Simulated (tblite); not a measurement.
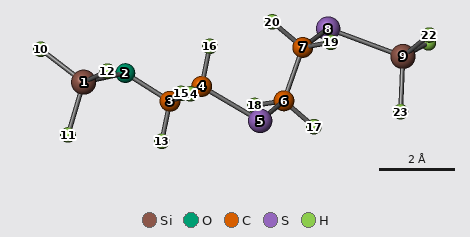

Fig. 1: The structure as given in the input (ball-and-stick view, seen at a tilt; atoms are numbered from 1 in the order of the input).

# Run report: C4H14OS2Si2, geometry relaxation (part 1 of 2)

System: C4H14OS2Si2, SMILES [SiH3]OCCSCCS[SiH3].
Method: GFN2-xTB geometry optimisation, gas phase (tblite 0.8.0).

## The program's output
```
step      E/eV     max force
  0    -810.58215    1.304
  1    -810.65266    0.732
  2    -810.69144    0.416
  3    -810.70325    0.365
  4    -810.71754    0.319
  5    -810.72775    0.300
  6    -810.74351    0.300
  7    -810.75665    0.330
  8    -810.76759    0.218
  9    -810.77376    0.148
 10    -810.77826    0.172
 11    -810.78281    0.182
 12    -810.78755    0.185
 13    -810.79114    0.121
 14    -810.79319    0.085
 15    -810.79452    0.103
 16    -810.79584    0.120
 17    -810.79707    0.088
 18    -810.79809    0.067
 19    -810.79897    0.066
 20    -810.79979    0.072
 21    -810.80057    0.064
 22    -810.80121    0.059
 23    -810.80172    0.047
 24    -810.80224    0.053
 25    -810.80288    0.066
 26    -810.80361    0.065
 27    -810.80431    0.062
 28    -810.80489    0.046
 29    -810.80534    0.046
 30    -810.80571    0.058
 31    -810.80604    0.048
 32    -810.80638    0.040
 33    -810.80638    0.040
 34    -810.80657    0.034
 35    -810.80697    0.031
 36    -810.80709    0.030
 37    -810.80746    0.034
 38    -810.80769    0.035
 39    -810.80795    0.034
 40    -810.80816    0.029
 41    -810.80835    0.028
 42    -810.80852    0.034
 43    -810.80870    0.041
 44    -810.80888    0.031
 45    -810.80904    0.031
 46    -810.80919    0.038
 47    -810.80935    0.039
 48    -810.80954    0.042
 49    -810.80970    0.026
 50    -810.80983    0.026
 51    -810.80995    0.025
 52    -810.81011    0.040
 53    -810.81033    0.045
 54    -810.81056    0.031
 55    -810.81072    0.024
 56    -810.81083    0.020
 57    -810.81095    0.029
 58    -810.81108    0.030
 59    -810.81121    0.024
 60    -810.81132    0.023
 61    -810.81139    0.023
 62    -810.81146    0.023
 63    -810.81153    0.020
 64    -810.81160    0.021
 65    -810.81169    0.018
 66    -810.81177    0.016
 67    -810.81183    0.017
 68    -810.81187    0.012
 69    -810.81189    0.010
 70    -810.81191    0.009
 71    -810.81193    0.011
 72    -810.81195    0.013
 73    -810.81197    0.012
 74    -810.81200    0.011
 75    -810.81203    0.011
 76    -810.81206    0.010
 77    -810.81208    0.012
 78    -810.81210    0.012
 79    -810.81211    0.009
 80    -810.81213    0.010
 81    -810.81216    0.013
 82    -810.81220    0.014
 83    -810.81223    0.012
 84    -810.81225    0.011
 85    -810.81227    0.009
 86    -810.81229    0.013
 87    -810.81231    0.013
 88    -810.81233    0.010
 89    -810.81235    0.012
 90    -810.81238    0.013
 91    -810.81243    0.017
 92    -810.81249    0.021
 93    -810.81256    0.021
 94    -810.81261    0.015
 95    -810.81264    0.014
 96    -810.81268    0.017
 97    -810.81272    0.020
 98    -810.81277    0.020
 99    -810.81283    0.019
100    -810.81290    0.021
101    -810.81298    0.024
102    -810.81304    0.024
103    -810.81309    0.019
104    -810.81313    0.017
105    -810.81316    0.016
106    -810.81319    0.013
107    -810.81321    0.010
108    -810.81322    0.011
109    -810.81324    0.010
110    -810.81325    0.013
111    -810.81327    0.013
112    -810.81329    0.013
113    -810.81331    0.018
114    -810.81335    0.016
115    -810.81338    0.018
116    -810.81341    0.014
117    -810.81344    0.012
118    -810.81347    0.015
119    -810.81353    0.019
120    -810.81360    0.022
121    -810.81367    0.019
122    -810.81373    0.018
123    -810.81378    0.015
124    -810.81382    0.013
125    -810.81386    0.014
126    -810.81390    0.021
127    -810.81396    0.024
128    -810.81404    0.019
129    -810.81408    0.014
130    -810.81410    0.012
131    -810.81412    0.009
132    -810.81415    0.010
133    -810.81417    0.008
134    -810.81418    0.007
135    -810.81419    0.009
136    -810.81421    0.012
137    -810.81423    0.012
138    -810.81425    0.012
139    -810.81426    0.008
140    -810.81427    0.013
141    -810.81429    0.013
142    -810.81430    0.008
143    -810.81431    0.006
144    -810.81431    0.007
145    -810.81432    0.011
146    -810.81433    0.010
147    -810.81434    0.006
148    -810.81435    0.006
149    -810.81436    0.007
150    -810.81437    0.010
151    -810.81438    0.009
152    -810.81440    0.008
153    -810.81442    0.009
154    -810.81443    0.010
155    -810.81445    0.009
156    -810.81447    0.008
157    -810.81449    0.009
158    -810.81450    0.009
159    -810.81452    0.006
160    -810.81453    0.006
161    -810.81454    0.005
162    -810.81455    0.006
163    -810.81456    0.007
164    -810.81456    0.009
165    -810.81457    0.007
166    -810.81458    0.007
167    -810.81459    0.006
168    -810.81460    0.007
169    -810.81461    0.009
170    -810.81462    0.009
171    -810.81464    0.007
172    -810.81465    0.009
173    -810.81467    0.011
174    -810.81470    0.012
175    -810.81473    0.014
176    -810.81475    0.010
177    -810.81476    0.008
178    -810.81478    0.009
179    -810.81479    0.009
180    -810.81481    0.012
181    -810.81483    0.008
182    -810.81484    0.008
183    -810.81485    0.007
184    -810.81486    0.006
185    -810.81487    0.005
186    -810.81487    0.005
187    -810.81487    0.007
188    -810.81488    0.008
189    -810.81488    0.007
190    -810.81489    0.006
191    -810.81490    0.005
192    -810.81490    0.006
193    -810.81491    0.005
194    -810.81491    0.005
195    -810.81492    0.006
196    -810.81492    0.005
197    -810.81493    0.005
198    -810.81493    0.005
199    -810.81493    0.005
200    -810.81494    0.004
201    -810.81495    0.005
202    -810.81495    0.005
203    -810.81496    0.005
204    -810.81496    0.006
205    -810.81497    0.007
206    -810.81498    0.009
207    -810.81499    0.009
208    -810.81499    0.009
209    -810.81500    0.007
210    -810.81501    0.008
211    -810.81502    0.011
212    -810.81503    0.010
213    -810.81504    0.006
214    -810.81504    0.005
215    -810.81505    0.007
216    -810.81506    0.008
217    -810.81506    0.008
218    -810.81507    0.009
219    -810.81508    0.006
220    -810.81508    0.008
221    -810.81509    0.008
222    -810.81510    0.006
223    -810.81510    0.005
224    -810.81511    0.005
225    -810.81512    0.008
226    -810.81513    0.010
227    -810.81515    0.009
228    -810.81516    0.008
229    -810.81518    0.007
230    -810.81519    0.008
231    -810.81521    0.009
232    -810.81524    0.011
233    -810.81526    0.011
234    -810.81528    0.012
235    -810.81530    0.010
236    -810.81532    0.008
237    -810.81534    0.008
238    -810.81536    0.008
239    -810.81537    0.009
240    -810.81538    0.008
241    -810.81540    0.009
242    -810.81542    0.008
243    -810.81544    0.009
244    -810.81546    0.010
245    -810.81547    0.009
246    -810.81549    0.009
247    -810.81550    0.008
248    -810.81551    0.006
249    -810.81552    0.007
250    -810.81552    0.007
251    -810.81553    0.006
252    -810.81553    0.005
253    -810.81554    0.007
254    -810.81555    0.007
255    -810.81555    0.008
256    -810.81556    0.008
257    -810.81557    0.007
258    -810.81558    0.009
259    -810.81559    0.007
260    -810.81560    0.007
261    -810.81560    0.006
262    -810.81561    0.006
263    -810.81561    0.005
264    -810.81562    0.006
265    -810.81562    0.005
266    -810.81563    0.005
267    -810.81563    0.004
```

## Trajectory as extended XYZ (Å, eV, eV/Å), 12 frames, from step=0 to step=267
```
23
Properties=species:S:1:pos:R:3:forces:R:3 step=0 energy=-810.58215
Si    5.0793   -0.0926    0.4937   -0.5000  -0.0600  -0.1460
O     3.5066   -0.2379   -0.0763    0.8370   0.4790   0.8770
C     2.4877    0.4787    0.6053   -0.2620  -0.1950  -0.8300
C     1.1531    0.1865   -0.1072    0.4310  -0.4810   0.4240
S    -0.2200    1.0666    0.7132   -0.0610  -0.0780  -0.2920
C    -1.5662    0.6841   -0.4769   -0.0820  -0.0570   0.0700
C    -2.0319   -0.7607   -0.3563    0.3060   0.0620   0.6580
S    -3.3997   -1.1163   -1.4919   -0.2100  -0.1620  -0.3050
Si   -5.1462   -0.4269   -0.4529   -0.5290   0.4680   0.3660
H     5.9743   -0.9196   -0.3291   -0.5010   0.1200   0.0270
H     5.4710    1.3332    0.4170   -0.0900  -0.2510   0.0430
H     5.1178   -0.5420    1.9084   -0.0380   0.1280  -0.3070
H     2.6843    1.5605    0.5644    0.0220  -0.1760   0.0530
H     2.4307    0.1687    1.6508   -0.0040  -0.0050   0.0240
H     1.2167    0.4831   -1.1493   -0.0450   0.1590  -0.0800
H     0.9637   -0.8980   -0.0598    0.0170   0.3220   0.0110
H    -2.3769    1.3797   -0.2412    0.1080  -0.1090   0.0790
H    -1.2170    0.9063   -1.4887    0.0460  -0.0860   0.1070
H    -2.3341   -1.0008    0.6792    0.0140   0.2120  -0.3900
H    -1.2180   -1.4479   -0.6156   -0.2150   0.1100  -0.1320
H    -6.3560   -0.6778   -1.2787    0.6840   0.0260   0.2100
H    -5.2396   -1.1384    0.8425    0.1110   0.1540  -0.3560
H    -4.9842    1.0384   -0.1986   -0.0390  -0.5790  -0.1120
23
Properties=species:S:1:pos:R:3:forces:R:3 step=24 energy=-810.80224
Si    5.0876   -0.0668    0.5273   -0.0280   0.0070   0.0030
O     3.5413   -0.1594    0.0385   -0.0400   0.0080   0.0030
C     2.4519    0.4946    0.6076    0.0020   0.0290   0.0290
C     1.1753    0.1407   -0.1372    0.0220   0.0040   0.0000
S    -0.1990    1.0210    0.6801   -0.0010  -0.0320  -0.0310
C    -1.5616    0.6610   -0.4789    0.0060   0.0020   0.0020
C    -2.0447   -0.7655   -0.3494    0.0040   0.0110  -0.0030
S    -3.4150   -1.0960   -1.5128   -0.0050  -0.0230  -0.0300
Si   -5.1179   -0.3879   -0.4205   -0.0430   0.0150   0.0280
H     5.6852   -0.9566   -0.4510    0.0020  -0.0030  -0.0040
H     5.5648    1.3174    0.4635    0.0270   0.0020  -0.0170
H     5.2153   -0.5150    1.9170    0.0220  -0.0230  -0.0010
H     2.5983    1.5810    0.5727    0.0280   0.0150   0.0060
H     2.3436    0.2076    1.6613    0.0190  -0.0010   0.0040
H     1.2326    0.4644   -1.1770   -0.0140   0.0190   0.0130
H     1.0039   -0.9349   -0.0979   -0.0320   0.0070   0.0240
H    -2.3511    1.3630   -0.2115    0.0110   0.0120  -0.0240
H    -1.2182    0.8697   -1.4926   -0.0100   0.0110   0.0150
H    -2.3812   -0.9731    0.6651    0.0050  -0.0240   0.0070
H    -1.2566   -1.4665   -0.6215   -0.0260  -0.0260   0.0020
H    -6.2181   -0.7020   -1.3119    0.0120   0.0080   0.0100
H    -5.1616   -1.1123    0.8449    0.0210  -0.0140  -0.0090
H    -4.9796    1.0424   -0.1637    0.0170  -0.0040  -0.0280
23
Properties=species:S:1:pos:R:3:forces:R:3 step=48 energy=-810.80954
Si    5.0839   -0.0776    0.5099    0.0050  -0.0040  -0.0040
O     3.5263   -0.1381    0.0559    0.0020   0.0110   0.0180
C     2.4517    0.5264    0.6412   -0.0040   0.0060   0.0070
C     1.1737    0.1672   -0.0998   -0.0010  -0.0050  -0.0050
S    -0.2279    1.0196    0.6950   -0.0290   0.0070   0.0020
C    -1.5647    0.6435   -0.4918    0.0110   0.0030   0.0070
C    -2.0536   -0.7830   -0.3671    0.0150   0.0120   0.0080
S    -3.4267   -1.1072   -1.5305    0.0210  -0.0200  -0.0300
Si   -5.1135   -0.3861   -0.4230   -0.0260   0.0120   0.0150
H     5.6363   -0.9744   -0.4886    0.0060  -0.0060  -0.0060
H     5.5978    1.2938    0.4360    0.0040  -0.0100  -0.0040
H     5.2441   -0.5434    1.8912    0.0060  -0.0030  -0.0120
H     2.6102    1.6111    0.6020   -0.0170   0.0040   0.0010
H     2.3575    0.2400    1.6961   -0.0080   0.0030   0.0020
H     1.2332    0.4906   -1.1391   -0.0060   0.0100  -0.0070
H     1.0089   -0.9092   -0.0593    0.0030  -0.0140   0.0060
H    -2.3581    1.3500   -0.2475    0.0010  -0.0160  -0.0050
H    -1.2016    0.8507   -1.4987    0.0040  -0.0120   0.0100
H    -2.3928   -0.9954    0.6458    0.0050   0.0070   0.0090
H    -1.2717   -1.4917   -0.6378   -0.0010   0.0070  -0.0120
H    -6.2311   -0.6995   -1.2917    0.0060   0.0050   0.0010
H    -5.1348   -1.1058    0.8453    0.0090   0.0000   0.0010
H    -4.9519    1.0454   -0.1911   -0.0060   0.0040  -0.0030
23
Properties=species:S:1:pos:R:3:forces:R:3 step=72 energy=-810.81195
Si    5.0788   -0.0881    0.4900   -0.0070  -0.0010  -0.0030
O     3.5100   -0.1106    0.0768   -0.0060   0.0060   0.0100
C     2.4389    0.5519    0.6702   -0.0050   0.0030   0.0020
C     1.1614    0.1804   -0.0665    0.0030  -0.0010   0.0010
S    -0.2553    1.0191    0.7171    0.0070  -0.0030  -0.0050
C    -1.5609    0.6322   -0.4985   -0.0040  -0.0010   0.0010
C    -2.0440   -0.7962   -0.3798    0.0010  -0.0030   0.0000
S    -3.4216   -1.1186   -1.5386   -0.0010   0.0010  -0.0050
Si   -5.1016   -0.3801   -0.4278   -0.0050   0.0010   0.0020
H     5.5801   -0.9917   -0.5302    0.0060  -0.0010  -0.0010
H     5.6286    1.2683    0.4084   -0.0020  -0.0020  -0.0010
H     5.2708   -0.5705    1.8611   -0.0010   0.0000  -0.0040
H     2.5892    1.6378    0.6261    0.0020  -0.0030   0.0000
H     2.3511    0.2683    1.7265    0.0050  -0.0020  -0.0040
H     1.2179    0.5028   -1.1068    0.0010  -0.0050   0.0030
H     1.0086   -0.8982   -0.0234    0.0000   0.0030   0.0030
H    -2.3658    1.3328   -0.2786   -0.0020   0.0040   0.0020
H    -1.1730    0.8351   -1.4968   -0.0060   0.0060   0.0030
H    -2.3773   -1.0146    0.6339    0.0010   0.0020   0.0030
H    -1.2617   -1.5002   -0.6601    0.0040  -0.0020   0.0000
H    -6.2245   -0.7058   -1.2849    0.0020  -0.0010   0.0030
H    -5.1072   -1.0829    0.8503    0.0040   0.0020  -0.0030
H    -4.9475    1.0558   -0.2161    0.0030  -0.0040  -0.0070
23
Properties=species:S:1:pos:R:3:forces:R:3 step=97 energy=-810.81272
Si    5.0724   -0.0934    0.4742   -0.0030   0.0010   0.0020
O     3.4994   -0.1098    0.0768    0.0000   0.0030  -0.0030
C     2.4330    0.5533    0.6782    0.0040   0.0010   0.0020
C     1.1488    0.1735   -0.0430    0.0080  -0.0030   0.0040
S    -0.2628    1.0334    0.7269    0.0060  -0.0030  -0.0010
C    -1.5714    0.6428   -0.4847   -0.0050  -0.0090  -0.0010
C    -2.0317   -0.7947   -0.3834   -0.0050  -0.0050  -0.0040
S    -3.4048   -1.1287   -1.5456    0.0150   0.0090   0.0090
Si   -5.0858   -0.3782   -0.4445    0.0070  -0.0030  -0.0060
H     5.5649   -0.9926   -0.5548   -0.0040   0.0030   0.0020
H     5.6275    1.2612    0.3968   -0.0080  -0.0010  -0.0060
H     5.2783   -0.5830    1.8407   -0.0060  -0.0040  -0.0020
H     2.5809    1.6391    0.6263   -0.0020   0.0010  -0.0040
H     2.3598    0.2749    1.7368   -0.0090   0.0030   0.0020
H     1.2025    0.4723   -1.0905   -0.0010  -0.0030   0.0050
H     0.9907   -0.9029    0.0258    0.0050  -0.0030  -0.0060
H    -2.3849    1.3275   -0.2464    0.0060   0.0020   0.0010
H    -1.1970    0.8671   -1.4837    0.0030   0.0010   0.0050
H    -2.3604   -1.0308    0.6283    0.0020   0.0020  -0.0070
H    -1.2389   -1.4832   -0.6732    0.0000   0.0040   0.0000
H    -6.2136   -0.7388   -1.2798   -0.0050  -0.0080  -0.0050
H    -5.0669   -1.0467    0.8511   -0.0040   0.0040   0.0090
H    -4.9449    1.0647   -0.2800   -0.0040   0.0070   0.0040
```

The GFN2-xTB geometry optimisation behind this (23 atoms in its input) took 2.8 s on one thread of Arm Neoverse V1. The host was shared with other jobs.
